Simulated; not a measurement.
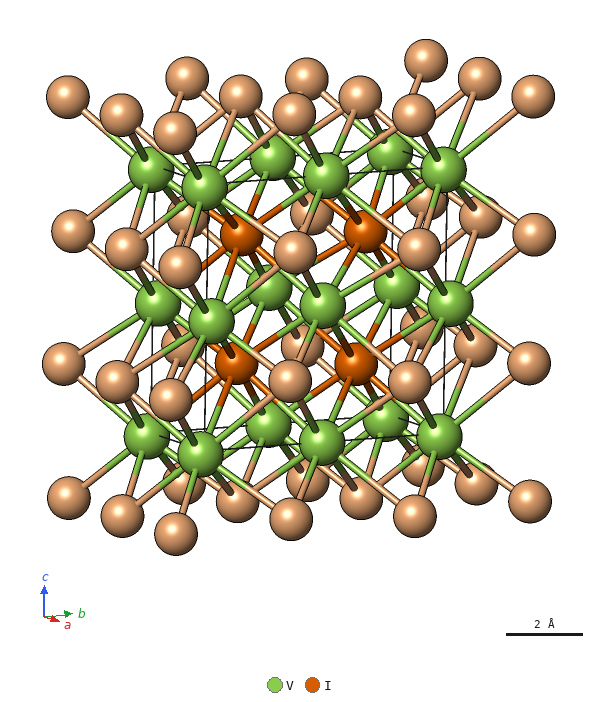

**Figure 1.** The input geometry (ball-and-stick view of the cell of the calculation, seen slightly off an axis; neighbours outside the cell are drawn fainter). An atom can appear more than once, as a periodic image.

## VI: geometry relaxation

System: VI (P1, 8 atoms in the cell).
Method: DFT PBE, scalar-relativistic, plane waves, PAW.

The structure was made by swapping elements on the sites of another compound; it need not be a known phase. The run did not end well. It belongs to a series of runs on one base structure; here: caesium chloride type (Pm-3m, No. 221); cell x4, atoms moved at random (sigma 0.1 Å) and cell strained at random (1.5 %), then relaxed without symmetry.

## The input
```yaml
crystal:
  lattice:
    - [3.5823924614, -0.0188718121, 0.0696876406]
    - [-0.0377436243, 6.9486024785, 0.0304331763]
    - [0.1393752813, 0.0304331763, 7.2068963882]
  atoms:
    - { symbol: V, position: [0.0383704815, 0.0130316204, 0.486988229], spin: 3.51 }
    - { symbol: V, position: [0.0025257446, -0.0166034874, -0.0120435359], spin: 3.51 }
    - { symbol: V, position: [0.0121833398, 0.4840837881, 0.5129896249], spin: 3.51 }
    - { symbol: V, position: [-0.0025160866, 0.4932348572, -0.0018702717], spin: 3.51 }
    - { symbol: I, position: [0.4500490629, 0.2534051744, 0.2747146056] }
    - { symbol: I, position: [0.5047181652, 0.2544135254, 0.7607666141] }
    - { symbol: I, position: [0.4747565863, 0.7490704567, 0.2396991648] }
    - { symbol: I, position: [0.5199127064, 0.7693640651, 0.7387555692] }
basis:
  ecutwfc: 420
kpoints:
  mp_grid: { grid: [6, 4, 4] }
hamiltonian:
  xc: pbe
scf:
  occupations: { method: gaussian, width: 0.1 }
output:
  forces: true
  stress: true
  eigenvalues: true
  populations: true
magnetization:
  spin_polarized: true
relax:
  adjacent_minimum: "off"
  f_tol: 0.015
  max_steps: 120
  cell: { stress_tol: 0.15 }
```

Machine: 1 thread of Arm Neoverse N1, 54 GiB of memory available, shared host.

Launch command:
```bash
dft run input.yaml --threads 1 --pin off --max-ram 2560MiB --backend cpu --events-out ev --progress --plain --runs-dir out
```

## What the program printed
```
Warning: where an SCF of this run starts from atoms to list the orders of its open shells, V (sites 0, 1, 2, 3, from 0) starts with 3.00 μB on its 3d shell, in the place of the 3.51 μB that the deck gives it: its open shells can hold no more by Hund's first rule. To start from spheres of the given moment, type scf.initial_density.shell_occupations: []
Engine: dft, aarch64-unknown-linux-gnu
Pseudopotentials: kind: paw
Pseudopotential: V, paw, valence charge 13, recommended cutoff 420 eV (normal), V.paw
Pseudopotential: I, paw, valence charge 17, recommended cutoff 420 eV (normal), I.paw
Functional definition: PBE
  parameter kappa = 0.804
  parameter beta = 0.06672455060314922
  exchange = pbe_x(kappa = kappa, mu = beta*pi^2/3)
  correlation = pbe_c(beta = beta)
Crystal: 8 atoms, lattice volume = 179.322 Å³
Basis set: ecut = 420 eV, 3475 PW (Γ), exchange–correlation on 48×96×100 points (8 copies of the dense FFT grid, shifted against one another)
Bands: 81, of which v1, the nominal top of the filled ones, is band 60 counted from 1 (59 counted from 0)
Symmetry: 1 space group operations
Space group: P1 (ITA 1), of the structure as read, at distance tolerance 5.6e-5 Å
Magnetic group: BNS 1.1 (UNI 1), of the structure as read, at distance tolerance 5.6e-5 Å
k-points: 52 of 96 (time reversal used)
Non-local potential: V, projectors of the file, l = 0: 3, l = 1: 2, l = 2: 3, l = 3: 1
Non-local potential: I, projectors of the file, l = 0: 2, l = 1: 2, l = 2: 2, l = 3: 2
PAW form: soft (Blöchl's): semilocal exchange-correlation on the pseudo side does not see the compensation charge
PAW one-centre angular grid: V, 590 points (default); XC on 64 Gauss nodes
PAW one-centre angular grid: I, 590 points (default); XC on 64 Gauss nodes
Initial density: superposition of atomic densities (chi_scale 0.1, normalization cell, long waves kept (reshape's long-wave potential 0.01 eV rms))
Starting moments: Σ|m| = 14.04 μB on 4 of 8 sites
Initial wavefunctions: pseudopotential atomic-orbital guess
Functional: x = pbe(κ = 0.804, μ = 0.2195149727645171), c = pbe(β = 0.06672455060314922)
SCF iter   1: F=—  HF=-41698.566521 eV  |F-HF|=—  |Δ(HF+E_count)|=         —  Δρ=9.88e-2 (↑9.88e-2 ↓5.07e-2)  dr2=6.32e1  dr2_m=1.07e0  M=13.163 μB ∫|m|=14.165 μB  β_m=0.30  ethr=3.10e-3  ⟨swp⟩=6.0  Hψ=29653  notcnv=0  defer=50
Mixer restart at iter 1: flushing history
preconditioner: auto → Kerker (q_TF=auto, 2.552 Å⁻¹)  [metal: Δε(μ)=0.001 eV  Ē_g=6.807 eV  σ=0.100 eV  W_gap=0.01  n_scr=50 (ndim 8)  ℏωp=19.2 eV  f_vac=0.000  D(μ)=13.06/eV (n_scr^D=136)]
spin=Collinear: Kerker preconditioning applied to the charge; magnetization (m = ρ↑ − ρ↓) channel mixes plain (no charge-response kernel on spin).
SCF iter   2: F=—  HF=-41698.535537 eV  |F-HF|=—  |Δ(HF+E_count)|=   3.10e-2  Δρ=4.77e-2 (↑4.77e-2 ↓3.21e-2)  dr2=2.37e1  dr2_m=1.36e-1  M=13.226 μB ∫|m|=14.019 μB  β_m=0.46  ethr=3.10e-3  ⟨swp⟩=3.2  Hψ=20439  notcnv=0  defer=858
SCF iter   3: F=—  HF=-41696.017724 eV  |F-HF|=—  |Δ(HF+E_count)|=    2.52e0  Δρ=1.46e-2 (↑1.46e-2 ↓1.24e-2)  dr2=2.44e0  dr2_m=5.32e-2  M=13.727 μB ∫|m|=14.192 μB  β_m=0.65  ethr=3.10e-3  ⟨swp⟩=3.9  Hψ=17998  notcnv=0  defer=822
SCF iter   4: F=—  HF=-41695.173920 eV  |F-HF|=—  |Δ(HF+E_count)|=   8.44e-1  Δρ=1.21e-2 (↑1.21e-2 ↓3.97e-3)  dr2=3.17e-1  dr2_m=3.65e-2  M=14.079 μB ∫|m|=14.390 μB  β_m=0.83  ethr=2.03e-3  ⟨swp⟩=3.7  Hψ=14099  notcnv=0  defer=739
SCF iter   5: F=—  HF=-41695.444865 eV  |F-HF|=—  |Δ(HF+E_count)|=   2.71e-1  Δρ=2.22e-3 (↑2.22e-3 ↓8.94e-4)  dr2=1.49e-2  dr2_m=1.58e-3  M=13.919 μB ∫|m|=14.258 μB  β_m=0.83  ethr=2.64e-4  ⟨swp⟩=2.7  Hψ=15389  notcnv=0  defer=730
SCF iter   6: F=—  HF=-41695.450187 eV  |F-HF|=—  |Δ(HF+E_count)|=         —  Δρ=1.37e-3 (↑1.37e-3 ↓1.12e-3)  dr2=1.82e-3  dr2_m=2.26e-3  M=13.754 μB ∫|m|=14.103 μB  β_m=0.83  ethr=1.24e-5  ⟨swp⟩=2.1  Hψ=15709  notcnv=0  defer=720
Mixer restart at iter 6: flushing history
SCF iter   7: F=—  HF=-41695.451103 eV  |F-HF|=—  |Δ(HF+E_count)|=   9.16e-4  Δρ=8.21e-4 (↑8.21e-4 ↓6.58e-4)  dr2=8.20e-4  dr2_m=7.67e-4  M=13.695 μB ∫|m|=14.042 μB  β_m=0.92  ethr=1.52e-6  ⟨swp⟩=2.1  Hψ=12464  notcnv=0  defer=720
SCF iter   8: F=—  HF=-41695.452097 eV  |F-HF|=—  |Δ(HF+E_count)|=   9.94e-4  Δρ=1.07e-3 (↑1.07e-3 ↓4.39e-4)  dr2=1.67e-3  dr2_m=7.60e-4  M=13.600 μB ∫|m|=13.944 μB  β_m=0.74  ethr=6.83e-7  ⟨swp⟩=2.0  Hψ=14858  notcnv=0  defer=720
SCF iter   9: F=—  HF=-41695.452263 eV  |F-HF|=—  |Δ(HF+E_count)|=   1.65e-4  Δρ=3.68e-4 (↑3.68e-4 ↓2.39e-4)  dr2=2.43e-4  dr2_m=1.30e-4  M=13.548 μB ∫|m|=13.891 μB  β_m=0.87  ethr=6.83e-7  ⟨swp⟩=2.0  Hψ=14736  notcnv=0  defer=720
SCF iter  10: F=—  HF=-41695.452384 eV  |F-HF|=—  |Δ(HF+E_count)|=   1.22e-4  Δρ=1.35e-4 (↑1.35e-4 ↓1.27e-4)  dr2=1.09e-4  dr2_m=1.90e-5  M=13.496 μB ∫|m|=13.837 μB  β_m=0.94  ethr=2.03e-7  ⟨swp⟩=2.2  Hψ=14845  notcnv=0  defer=720
SCF iter  11: F=—  HF=-41695.452411 eV  |F-HF|=—  |Δ(HF+E_count)|=   2.67e-5  Δρ=1.76e-4 (↑1.76e-4 ↓5.80e-5)  dr2=4.99e-5  dr2_m=1.84e-5  M=13.489 μB ∫|m|=13.832 μB  β_m=0.97  ethr=9.06e-8  ⟨swp⟩=2.0  Hψ=12141  notcnv=0  defer=720
SCF iter  12: F=—  HF=-41695.452410 eV  |F-HF|=—  |Δ(HF+E_count)|=   1.01e-6  Δρ=1.09e-4 (↑1.09e-4 ↓2.42e-5)  dr2=2.62e-5  dr2_m=5.67e-6  M=13.489 μB ∫|m|=13.833 μB  β_m=0.96  ethr=4.15e-8  ⟨swp⟩=2.0  Hψ=14610  notcnv=0  defer=720
SCF iter  13: F=—  HF=-41695.452408 eV  |F-HF|=—  |Δ(HF+E_count)|=   2.21e-6  Δρ=3.26e-5 (↑3.26e-5 ↓1.73e-5)  dr2=1.89e-6  dr2_m=7.97e-7  M=13.484 μB ∫|m|=13.828 μB  β_m=0.98  ethr=2.19e-8  ⟨swp⟩=2.0  Hψ=11913  notcnv=0  defer=720
SCF iter  14: F=—  HF=-41695.452408 eV  |F-HF|=—  |Δ(HF+E_count)|=   6.51e-7  Δρ=2.60e-5 (↑2.60e-5 ↓7.50e-6)  dr2=1.61e-6  dr2_m=2.76e-7  M=13.481 μB ∫|m|=13.825 μB  β_m=0.93  ethr=1.57e-9  ⟨swp⟩=2.0  Hψ=14830  notcnv=0  defer=720
SCF iter  15: F=—  HF=-41695.452409 eV  |F-HF|=—  |Δ(HF+E_count)|=   2.74e-7  Δρ=1.17e-5 (↑1.17e-5 ↓6.02e-6)  dr2=2.00e-7  dr2_m=1.02e-7  M=13.483 μB ∫|m|=13.826 μB  β_m=0.94  ethr=1.34e-9  ⟨swp⟩=2.0  Hψ=11902  notcnv=0  defer=720
SCF iter  16: F=—  HF=-41695.452409 eV  |F-HF|=—  |Δ(HF+E_count)|=   5.48e-8  Δρ=2.96e-6 (↑2.96e-6 ↓1.40e-6)  dr2=3.30e-8  dr2_m=3.28e-9  M=13.484 μB ∫|m|=13.828 μB  β_m=0.97  ethr=1.67e-10  ⟨swp⟩=2.1  Hψ=14722  notcnv=0  defer=720
SCF iter  17: F=—  HF=-41695.452409 eV  |F-HF|=—  |Δ(HF+E_count)|=   7.96e-9  Δρ=2.18e-6 (↑2.18e-6 ↓8.34e-7)  dr2=1.73e-8  dr2_m=2.49e-9  M=13.484 μB ∫|m|=13.828 μB  β_m=0.98  ethr=2.75e-11  ⟨swp⟩=3.0  Hψ=15396  notcnv=0  defer=720
SCF iter  18: F=-41695.452409 eV  HF=-41695.452409 eV  |F-HF|=4.29e-8  |Δ(HF+E_count)|=   2.22e-9  Δρ=3.50e-6 (↑3.50e-6 ↓2.89e-7)  dr2=4.66e-8  dr2_m=4.63e-9  M=13.484 μB ∫|m|=13.828 μB  ethr=1.44e-11  ⟨swp⟩=11.8  Hψ=40703  notcnv=0
SCF 1 converged in 18 iterations: F = -41695.452409 eV  dr2 = 4.66e-8
  greatest PAW one-centre occupation: 0.999 electrons in one spin orbital (limit 2), on the V atom at site 0 (counted from 0), in its partial waves of l = 1
relax step   1: F+E_penalty+E_count = -41695.45240877 eV  Δ(F+E_penalty+E_count) = +0.000e0 eV  max|allowed force component| = 5.759e-1 eV/Å  Δτ_max = 0.0000 Å  P = +2.889 GPa  Ω = 179.322 Å³  (18 SCF iters, dr2 threshold 1.00e-7 eV, accepted)
Crystal: 8 atoms, lattice volume = 189.854 Å³
Basis set: ecut = 420 eV, 3683 PW (Γ), exchange–correlation on 48×96×100 points (8 copies of the dense FFT grid, shifted against one another)
Initial density: handed on by an earlier stage of this run
Starting moments: Σ|m| = 14.04 μB on 4 of 8 sites; this step starts from the density that it was given
Initial wavefunctions: those handed on with the density
iter 1 solved again at ethr=7.92e-4 eV; its pass at ethr=3.10e-3 eV (dr2=9.50e-1 eV) is discarded
SCF iter   1: F=—  HF=-41695.814614 eV  |F-HF|=—  |Δ(HF+E_count)|=         —  Δρ=1.45e-2 (↑1.37e-2 ↓1.45e-2)  dr2=9.62e-1  dr2_m=2.58e-1  M=14.335 μB ∫|m|=14.636 μB  β_m=0.30  ethr=7.92e-4  ⟨swp⟩=1.6  Hψ=46068  notcnv=0
preconditioner: auto → Kerker (q_TF=auto, 2.527 Å⁻¹)  [metal: Δε(μ)=0.003 eV  Ē_g=7.743 eV  σ=0.100 eV  W_gap=0.02  n_scr=50 (ndim 8)  ℏωp=18.7 eV  f_vac=0.000  D(μ)=13.46/eV (n_scr^D=142)]
spin=Collinear: Kerker preconditioning applied to the charge; magnetization (m = ρ↑ − ρ↓) channel mixes plain (no charge-response kernel on spin).
SCF iter   2: F=—  HF=-41695.770335 eV  |F-HF|=—  |Δ(HF+E_count)|=   4.43e-2  Δρ=1.04e-2 (↑9.47e-3 ↓1.04e-2)  dr2=5.31e-1  dr2_m=1.30e-1  M=14.418 μB ∫|m|=14.721 μB  β_m=0.62  ethr=7.92e-4  ⟨swp⟩=2.2  Hψ=10441  notcnv=0
SCF iter   3: F=—  HF=-41695.709207 eV  |F-HF|=—  |Δ(HF+E_count)|=   6.11e-2  Δρ=2.55e-3 (↑2.55e-3 ↓1.75e-3)  dr2=4.58e-2  dr2_m=4.36e-3  M=14.618 μB ∫|m|=14.934 μB  β_m=0.68  ethr=4.42e-4  ⟨swp⟩=3.0  Hψ=13064  notcnv=0  defer=2
SCF iter   4: F=—  HF=-41695.704788 eV  |F-HF|=—  |Δ(HF+E_count)|=   4.42e-3  Δρ=1.54e-3 (↑1.54e-3 ↓8.20e-4)  dr2=1.33e-2  dr2_m=1.16e-3  M=14.699 μB ∫|m|=15.027 μB  β_m=0.81  ethr=3.82e-5  ⟨swp⟩=2.0  Hψ=11619  notcnv=0  defer=7
SCF iter   5: F=—  HF=-41695.705403 eV  |F-HF|=—  |Δ(HF+E_count)|=   6.15e-4  Δρ=9.67e-4 (↑9.67e-4 ↓2.98e-4)  dr2=2.38e-3  dr2_m=4.86e-4  M=14.742 μB ∫|m|=15.079 μB  β_m=0.91  ethr=1.11e-5  ⟨swp⟩=2.1  Hψ=11036  notcnv=0  defer=26
SCF iter   6: F=—  HF=-41695.706026 eV  |F-HF|=—  |Δ(HF+E_count)|=   6.22e-4  Δρ=7.58e-4 (↑7.58e-4 ↓1.33e-4)  dr2=1.85e-3  dr2_m=2.41e-4  M=14.753 μB ∫|m|=15.090 μB  β_m=0.95  ethr=1.99e-6  ⟨swp⟩=2.0  Hψ=12470  notcnv=0  defer=49
SCF iter   7: F=—  HF=-41695.706146 eV  |F-HF|=—  |Δ(HF+E_count)|=   1.20e-4  Δρ=2.01e-4 (↑2.01e-4 ↓7.00e-5)  dr2=2.53e-4  dr2_m=1.59e-5  M=14.759 μB ∫|m|=15.098 μB  β_m=0.90  ethr=1.54e-6  ⟨swp⟩=2.0  Hψ=11742  notcnv=0  defer=46
SCF iter   8: F=—  HF=-41695.706129 eV  |F-HF|=—  |Δ(HF+E_count)|=   1.63e-5  Δρ=1.42e-4 (↑1.42e-4 ↓3.34e-5)  dr2=4.81e-5  dr2_m=8.93e-6  M=14.759 μB ∫|m|=15.098 μB  β_m=0.93  ethr=2.11e-7  ⟨swp⟩=2.0  Hψ=12921  notcnv=0  defer=49
SCF iter   9: F=—  HF=-41695.706139 eV  |F-HF|=—  |Δ(HF+E_count)|=   9.17e-6  Δρ=6.03e-5 (↑6.03e-5 ↓1.38e-5)  dr2=1.20e-5  dr2_m=1.57e-6  M=14.760 μB ∫|m|=15.099 μB  β_m=0.97  ethr=4.01e-8  ⟨swp⟩=2.0  Hψ=11719  notcnv=0  defer=48
SCF iter  10: F=—  HF=-41695.706139 eV  |F-HF|=—  |Δ(HF+E_count)|=   3.60e-7  Δρ=2.69e-5 (↑2.69e-5 ↓6.44e-6)  dr2=2.13e-6  dr2_m=3.11e-7  M=14.761 μB ∫|m|=15.099 μB  β_m=0.80  ethr=1.00e-8  ⟨swp⟩=2.0  Hψ=11591  notcnv=0  defer=48
SCF iter  11: F=—  HF=-41695.706139 eV  |F-HF|=—  |Δ(HF+E_count)|=   2.04e-7  Δρ=9.57e-6 (↑9.57e-6 ↓3.28e-6)  dr2=3.76e-7  dr2_m=3.69e-8  M=14.761 μB ∫|m|=15.099 μB  β_m=0.81  ethr=1.78e-9  ⟨swp⟩=2.0  Hψ=11722  notcnv=0  defer=48
```

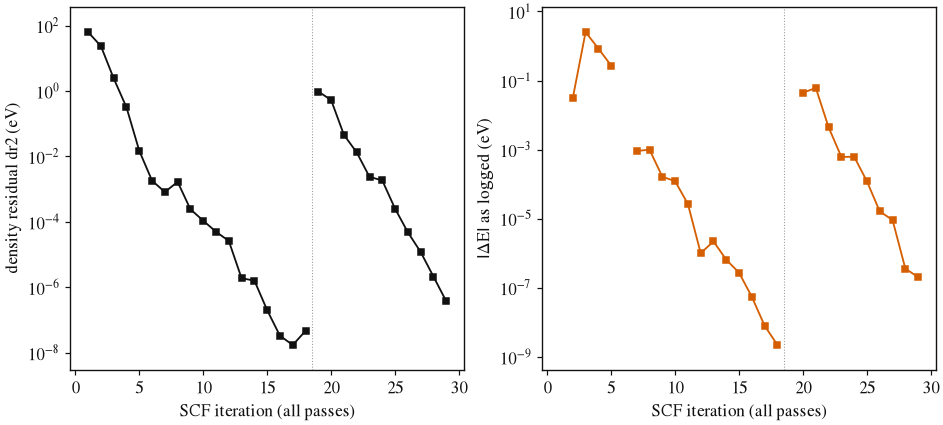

**Figure 2.** Convergence of the self-consistent field: density residual dr2 and size of the energy change against the SCF iteration. Dotted lines part the SCF passes that the log prints in full.

## Outcome

```csv
quantity,value
outcome,stopped at the time limit
space group (tolerance 0.01 Å),P1 (1)
wall time,19 min
peak memory,1.2 GiB
```

## What went wrong

The run was cut off by its time limit, so the output is incomplete.
